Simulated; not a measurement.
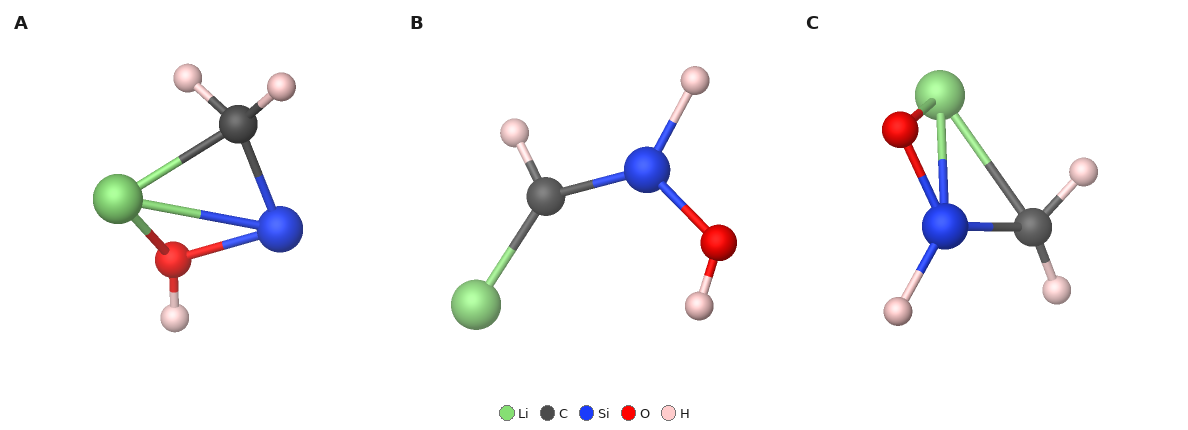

3 stationary structures of one formula. Geometries: PBE0-D4/def2-TZVP. Electronic energies: PBE0-D4/def2-TZVP, without zero-point energy. No frequency run is at hand to confirm each as a minimum. Each is one conformer, not always the lowest.

### Rank them by energy, lowest first.

C is lowest (C1); A lies 0.357 eV above it (C1), B lies 1.811 eV above it (Cs).

Time and hardware: 3 timed runs behind this (inputs of 7 atoms) needed 17 to 20 s of wall time each, on 2 threads of Arm Neoverse V2. The hosts were shared, and the program was a development build.
